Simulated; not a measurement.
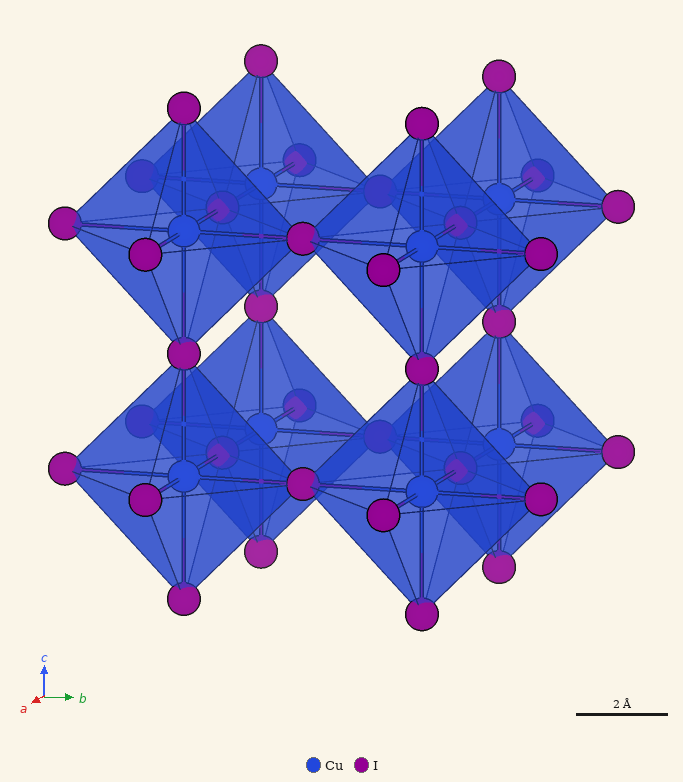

*The input geometry (polyhedral view of the cell of the calculation, seen slightly off an axis; polyhedra are completed across the faces of the cell). An atom can appear more than once, as a periodic image.*

**Run report: CuI$_{3}$, single-point calculation (part 1 of 2)**

- system: CuI$_{3}$ (Pm-3m, 4 atoms in the cell)
- method: DFT r2SCAN+U, scalar-relativistic, plane waves, PAW, Ueff = 2.5 eV on Cu atom 1 d, spin-polarised

The structure was built on a prototype by a generator; it need not be a known phase. It belongs to a series of runs on one base structure; here: from atoms, default search.

## What the program printed
```
Cu: projections on atomic orbitals take those of the free atom [Ne] 3s2 3p6 3d10 4s1, of charge +0.00 (hamiltonian.pseudopotentials.projection_atoms); the dataset's partial waves leave at most 2.0e-6 of an orbital's norm unspanned inside its sphere
I: projections on atomic orbitals take those of the free atom [Kr] 4d10 5s2 5p5, of charge +0.00 (hamiltonian.pseudopotentials.projection_atoms); the dataset's partial waves leave at most 9.4e-6 of an orbital's norm unspanned inside its sphere
Engine: dft, aarch64-unknown-linux-gnu
Pseudopotentials: kind: paw
Pseudopotential: Cu, paw, valence charge 19, recommended cutoff 500 eV (meta_gga), Cu.paw
Pseudopotential: I, paw, valence charge 17, recommended cutoff 500 eV (meta_gga), I.paw
Functional definition: r2SCAN
  parameter k0 = 0.174
  parameter k1 = 0.065
  parameter a1 = 4.9479
  exchange = r2scan_x(k0 = k0, k1 = k1, a1 = a1)
  correlation = r2scan_c
Crystal: 4 atoms, lattice volume = 167.858 Å³
Basis set: ecut = 500 eV, 4337 PW (Γ), exchange–correlation on 180×180×180 points (64 copies of the dense FFT grid, shifted against one another)
Bands: 44, of which v1, the nominal top of the filled ones, is band 35 counted from 1 (34 counted from 0)
Symmetry: 48 space group operations
Space group: Pm-3m (ITA 221), of the structure as read, at distance tolerance 5.5e-5 Å
Magnetic group: BNS 221.92 (UNI 1594), of the structure as read, at distance tolerance 5.5e-5 Å
k-points: 10 of 64
Non-local potential: Cu, projectors of the file, l = 0: 3, l = 1: 2, l = 2: 3, l = 3: 1
Non-local potential: I, projectors of the file, l = 0: 2, l = 1: 2, l = 2: 2, l = 3: 2
PAW form: soft (Blöchl's): semilocal exchange-correlation on the pseudo side does not see the compensation charge
PAW frozen core: Cu, regenerated for the run's functional (the file was generated under x = pbe(κ = 0.804, μ = 0.2195149727645171), c = pbe(β = 0.06672455060314922))
PAW frozen core: I, regenerated for the run's functional (the file was generated under x = pbe(κ = 0.804, μ = 0.2195149727645171), c = pbe(β = 0.06672455060314922))
PAW one-centre angular grid: Cu, 590 points (default); XC on 160 Gauss nodes
PAW one-centre angular grid: I, 590 points (default); XC on 160 Gauss nodes
Initial density: superposition of atomic densities (chi_scale 0.1, normalization cell, long waves kept (reshape's long-wave potential 0.02 eV rms))
Starting moments: Σ|m| = 2 μB on 1 of 4 sites
Initial wavefunctions: pseudopotential atomic-orbital guess
Functional: x = r2scan, c = r2scan; τ floored in thin density (d = 2e-4 eV/Å³)
iter 1 solved again at ethr=2.95e-3 eV; its pass at ethr=3.10e-3 eV (dr2=2.06e0 eV) is discarded
SCF iter   1: F=—  HF=-29213.534372 eV  |F-HF|=—  |Δ(HF+E_count)|=         —  Δρ=8.30e-2 (↑5.26e-2 ↓8.30e-2)  dr2=2.08e0  dr2_τ=5.37e-2  dr2_m=6.97e0  M=0.504 μB ∫|m|=0.552 μB  β_m=0.30  ethr=2.95e-3  ⟨swp⟩=1.1  Hψ=5137  notcnv=0
preconditioner: auto → none  [metal: Δε(μ)=0.025 eV  Ē_g=11.086 eV  σ=0.050 eV  W_gap=0.27  n_scr=32 (ndim 8)  ℏωp=16.2 eV  f_vac=0.266  D(μ)=13.51/eV (n_scr^D=170)  sad-step TF]
SCF iter   2: F=—  HF=-29213.807325 eV  |F-HF|=—  |Δ(HF+E_count)|=   2.73e-1  Δρ=4.50e-2 (↑4.50e-2 ↓4.09e-2)  dr2=2.50e-1  dr2_τ=1.69e-2  dr2_m=2.78e0  M=0.872 μB ∫|m|=0.882 μB  β_m=0.30  ethr=2.95e-3  ⟨swp⟩=2.5  Hψ=1311  notcnv=0  κ⁻¹=1.0e0(r=1)
SCF iter   3: F=—  HF=-29214.028321 eV  |F-HF|=—  |Δ(HF+E_count)|=   2.21e-1  Δρ=3.30e-2 (↑3.08e-2 ↓3.30e-2)  dr2=9.34e-2  dr2_τ=1.05e-2  dr2_m=1.55e0  M=0.964 μB ∫|m|=0.975 μB  β_m=0.30  ethr=3.58e-4  ⟨swp⟩=2.9  Hψ=1563  notcnv=0  defer=55  κ⁻¹=4.5e-2(r=2)
SCF iter   4: F=—  HF=-29214.186334 eV  |F-HF|=—  |Δ(HF+E_count)|=   1.58e-1  Δρ=2.38e-2 (↑2.38e-2 ↓2.01e-2)  dr2=1.37e-2  dr2_τ=4.97e-3  dr2_m=7.40e-1  M=1.002 μB ∫|m|=1.011 μB  β_m=0.30  ethr=1.33e-4  ⟨swp⟩=3.5  Hψ=1557  notcnv=0  defer=55  κ⁻¹=6.8e-4(r=3)
SCF iter   5: F=—  HF=-29214.272368 eV  |F-HF|=—  |Δ(HF+E_count)|=   8.60e-2  Δρ=1.71e-2 (↑1.71e-2 ↓1.59e-2)  dr2=1.81e-3  dr2_τ=2.79e-3  dr2_m=4.16e-1  M=1.061 μB ∫|m|=1.070 μB  β_m=0.30  ethr=1.96e-5  ⟨swp⟩=2.0  Hψ=1546  notcnv=0  defer=55  κ⁻¹=2.4e-4(r=4)
SCF iter   6: F=—  HF=-29214.319093 eV  |F-HF|=—  |Δ(HF+E_count)|=   4.67e-2  Δρ=1.27e-2 (↑1.27e-2 ↓1.14e-2)  dr2=2.15e-3  dr2_τ=1.48e-3  dr2_m=2.23e-1  M=1.104 μB ∫|m|=1.112 μB  β_m=0.30  ethr=2.58e-6  ⟨swp⟩=2.3  Hψ=1629  notcnv=0  defer=53  κ⁻¹=1.5e-6(r=5)
SCF iter   7: F=—  HF=-29214.342164 eV  |F-HF|=—  |Δ(HF+E_count)|=   2.31e-2  Δρ=9.89e-3 (↑8.78e-3 ↓9.89e-3)  dr2=1.89e-3  dr2_τ=8.64e-4  dr2_m=1.34e-1  M=1.163 μB ∫|m|=1.171 μB  β_m=1.20  ethr=2.58e-6  ⟨swp⟩=2.5  Hψ=1529  notcnv=0  defer=53
Mixer restart at iter 7: flushing history
spin-set hold released at iteration 7 (site moments contracting): the magnetisation degrees of freedom join the quasi-Newton model from the next iteration; the mixer history was flushed
SCF iter   8: F=—  HF=-29214.291400 eV  |F-HF|=—  |Δ(HF+E_count)|=   5.08e-2  Δρ=1.91e-3 (↑1.91e-3 ↓1.33e-3)  dr2=1.32e-3  dr2_τ=7.20e-5  dr2_m=3.93e-3  M=1.279 μB ∫|m|=1.301 μB  β_m=1.20  ethr=2.58e-6  ⟨swp⟩=2.8  Hψ=2031  notcnv=0  defer=53  κ⁻¹=1.0e0(r=1)
SCF iter   9: F=—  HF=-29214.345311 eV  |F-HF|=—  |Δ(HF+E_count)|=   5.39e-2  Δρ=4.29e-4 (↑2.69e-4 ↓4.29e-4)  dr2=2.59e-4  dr2_τ=3.49e-6  dr2_m=1.56e-4  M=1.281 μB ∫|m|=1.305 μB  β_m=1.20  ethr=1.89e-6  ⟨swp⟩=2.0  Hψ=1629  notcnv=0  defer=53  κ⁻¹=7.2e-3(r=2)
SCF iter  10: F=—  HF=-29214.365053 eV  |F-HF|=—  |Δ(HF+E_count)|=   1.97e-2  Δρ=5.05e-4 (↑1.35e-4 ↓5.05e-4)  dr2=2.47e-4  dr2_τ=1.12e-6  dr2_m=1.44e-4  M=1.281 μB ∫|m|=1.302 μB  β_m=1.20  ethr=3.70e-7  ⟨swp⟩=2.4  Hψ=1563  notcnv=0  defer=49  κ⁻¹=1.1e-3(r=3)
SCF iter  11: F=—  HF=-29214.375064 eV  |F-HF|=—  |Δ(HF+E_count)|=   1.00e-2  Δρ=1.47e-4 (↑1.47e-4 ↓9.34e-5)  dr2=1.58e-5  dr2_τ=7.12e-7  dr2_m=1.92e-5  M=1.281 μB ∫|m|=1.298 μB  β_m=1.20  ethr=3.53e-7  ⟨swp⟩=2.4  Hψ=1563  notcnv=0  defer=49  κ⁻¹=1.1e-3(r=4)
SCF iter  12: F=—  HF=-29214.377397 eV  |F-HF|=—  |Δ(HF+E_count)|=   2.33e-3  Δρ=2.08e-4 (↑3.94e-5 ↓2.08e-4)  dr2=3.92e-5  dr2_τ=8.94e-8  dr2_m=2.15e-5  M=1.281 μB ∫|m|=1.295 μB  β_m=1.20  ethr=2.25e-8  ⟨swp⟩=2.9  Hψ=1634  notcnv=0  defer=49  κ⁻¹=8.8e-5(r=5)
SCF iter  13: F=—  HF=-29214.378302 eV  |F-HF|=—  |Δ(HF+E_count)|=   9.06e-4  Δρ=7.71e-5 (↑1.64e-5 ↓7.71e-5)  dr2=6.82e-6  dr2_τ=2.29e-8  dr2_m=2.62e-6  M=1.281 μB ∫|m|=1.293 μB  β_m=1.20  ethr=2.25e-8  ⟨swp⟩=2.5  Hψ=1584  notcnv=0  defer=49  κ⁻¹=1.4e-5(r=6)
SCF iter  14: F=—  HF=-29214.378506 eV  |F-HF|=—  |Δ(HF+E_count)|=   2.03e-4  Δρ=2.59e-5 (↑7.05e-6 ↓2.59e-5)  dr2=1.45e-6  dr2_τ=4.14e-9  dr2_m=2.65e-7  M=1.281 μB ∫|m|=1.293 μB  β_m=1.20  ethr=9.75e-9  ⟨swp⟩=2.4  Hψ=1525  notcnv=0  defer=49  κ⁻¹=1.9e-6(r=7)
SCF iter  15: F=—  HF=-29214.378525 eV  |F-HF|=—  |Δ(HF+E_count)|=   1.94e-5  Δρ=8.49e-6 (↑5.08e-6 ↓8.49e-6)  dr2=9.11e-8  dr2_τ=4.19e-10  dr2_m=6.11e-8  M=1.281 μB ∫|m|=1.292 μB  β_m=1.20  ethr=1.43e-10  ⟨swp⟩=16.4  Hψ=7137  notcnv=0  κ⁻¹=8.1e-7(r=8)
iter 16 did not close the SCF: its close was put off for a magnetic moment that had not settled (scf_convergence_deferred on its scf_iter line)
SCF iter  16: F=-29214.378526 eV  HF=-29214.378525 eV  |F-HF|=1.12e-7  |Δ(HF+E_count)|=   3.97e-7  Δρ=1.92e-6 (↑7.54e-7 ↓1.92e-6)  dr2=8.52e-9  dr2_τ=4.04e-11  dr2_m=1.07e-9  M=1.281 μB ∫|m|=1.292 μB  β_m=1.20  ethr=1.30e-10  ⟨swp⟩=9.9  Hψ=5403  notcnv=0  κ⁻¹=1.6e-6(r=8)
iter 17 did not close the SCF: its close was put off for a magnetic moment that had not settled (scf_convergence_deferred on its scf_iter line)
SCF iter  17: F=-29214.378526 eV  HF=-29214.378526 eV  |F-HF|=5.61e-8  |Δ(HF+E_count)|=   5.90e-8  Δρ=1.36e-6 (↑4.09e-7 ↓1.36e-6)  dr2=4.13e-9  dr2_τ=8.31e-12  dr2_m=4.58e-10  M=1.281 μB ∫|m|=1.292 μB  β_m=1.20  ethr=1.22e-11  ⟨swp⟩=6.0  Hψ=4412  notcnv=0  κ⁻¹=1.8e-6(r=8)
SCF iter  18: F=-29214.378526 eV  HF=-29214.378526 eV  |F-HF|=1.69e-8  |Δ(HF+E_count)|=   4.18e-8  Δρ=5.55e-7 (↑1.84e-7 ↓5.55e-7)  dr2=6.41e-10  dr2_τ=2.04e-12  dr2_m=6.36e-11  M=1.281 μB ∫|m|=1.292 μB  ethr=5.90e-12  ⟨swp⟩=5.7  Hψ=4323  notcnv=0
SCF 1 converged in 18 iterations: F = -29214.378526 eV  dr2 = 6.41e-10
  greatest PAW one-centre occupation: 1.000 electrons in one spin orbital (limit 2), on the Cu atom at site 0 (counted from 0), in its partial waves of l = 0
```

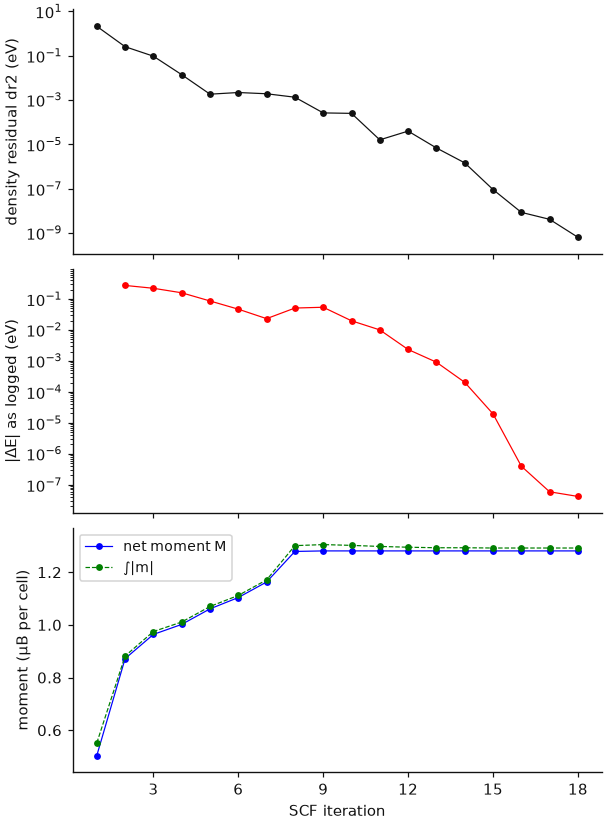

*Convergence of the self-consistent field: density residual dr2, size of the energy change and magnetic moment against the SCF iteration.*

The residual comes down, with one marked jump up, by a factor of about 2.5, at step 12. The net moment goes from 0.5 to 1.3 μB per cell.

Time and hardware: the run behind this (4 atoms in its input) took 30 s (wall time) on 4 threads of Arm Neoverse N1, with a peak memory of 1.1 GiB. Launch command: `dft run input.yaml --threads 4 --pin off --max-ram 6144MiB --backend cpu --events-out ev --progress --plain --runs-dir out`. The host was shared, and the program was a development build.
